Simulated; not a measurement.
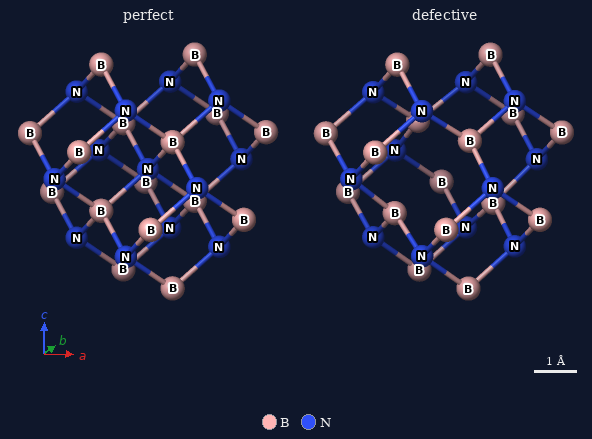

Left: perfect BN. Right: the same region with one point defect, after relaxing the atoms in a supercell of 64 sites. Style: ball-and-stick. Shown: the atoms within 3.3 Å of one point, slightly off an axis.

Computed with an electronic-structure code, DFT, PBEsol, PAW, plane waves. (plane-wave cutoff 420 eV; k-point mesh 1 × 1 × 1; mesh shifted by (0.25, 0.25, 0.25); collinear spin) Fermi-Dirac smearing of 0.01 eV. A uniform background neutralises the charged cell. The axes drawn are those of the host's conventional cell.

**What kind of defect was made?**

A nitrogen atom is taken out (a vacancy).

The charge state of the cell is +1.

**How does the lattice respond?**

Around the empty N site the host had 4 B at 1.56 Å; after relaxation the nearest atoms are 4 B at 1.65 Å. Of the host's atoms, a boron atom moves furthest from its site, by 0.09 Å. The cell ends without a net magnetic moment.

Limits of the set-up: the periodic images lie only 7.2 Å apart, so the values are limited by the cell's size; the cell is charged, on a uniform background, and energies carry no finite-size correction.

The PBEsol relaxation behind this (63 atoms in its input) took 12 s of wall time on one NVIDIA H100 GPU, with 2 threads of AMD EPYC 7R13. Launch command: `dft run in.yaml --threads 2 --pin off --max-ram 19000MiB --runs-dir r --events-out ev --progress --plain --backend cuda --devices 0, --max-vram 18GiB`. The machine was shared, and the program was a development build.
